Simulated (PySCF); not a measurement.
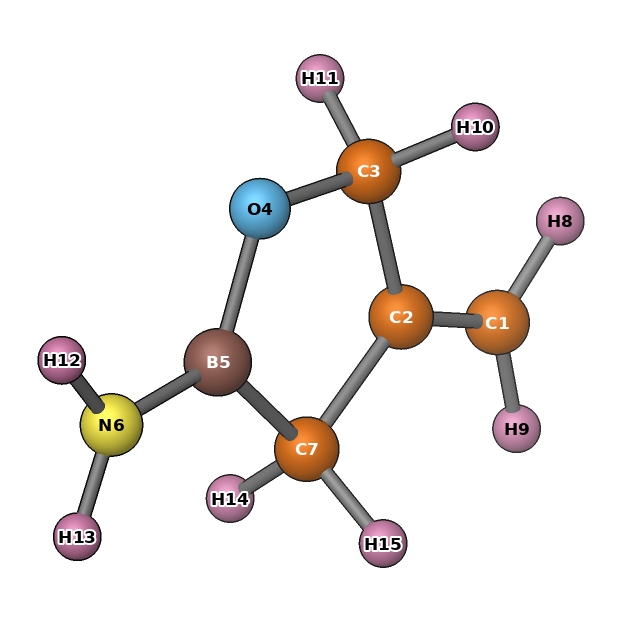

The geometry was computed by an optimisation with GFN2-xTB. No frequency run is at hand to confirm it as a minimum. Properties computed with B3LYP/pcJ-1 indirect spin-spin coupling, non-relativistic, gas phase (PySCF 2.14.0). Isotopes: 11B, 13C, 1H, 15N, 17O.

Give the spin–spin coupling constants of these pairs, with the number of bonds between them: B5/N6, N6/H13, C3/B5, B5/H13, B5/H14, N6/C7, C1/B5, C2/N6, C3/N6, B5/H11, B5/H10.

| pair | bonds apart | J (Hz) |
| --- | --- | --- |
| B5, N6 | 1 | −39.5 |
| N6, H13 | 1 | −88.9 |
| C3, B5 | 2 | 3.3 |
| B5, H13 | 2 | 5.7 |
| B5, H14 | 2 | −3.6 |
| N6, C7 | 2 | −5.1 |
| C1, B5 | 3 | 4.4 |
| C2, N6 | 3 | −0.9 |
| C3, N6 | 3 | −2.1 |
| B5, H11 | 3 | 2.4 |
| B5, H10 | 3 | 2.3 |

The geometry is semi-empirical. Around B such bond lengths and angles can be off by a tenth of an ångström or more and by several degrees, and values that hang on the shape move with them.

Time and hardware: the B3LYP/pcJ-1 indirect spin-spin coupling run behind this (15 atoms in its input) took 1.9 min on one thread of Intel Xeon at 2.5 GHz, with a peak memory of 1.1 GiB. The host was shared with other jobs.
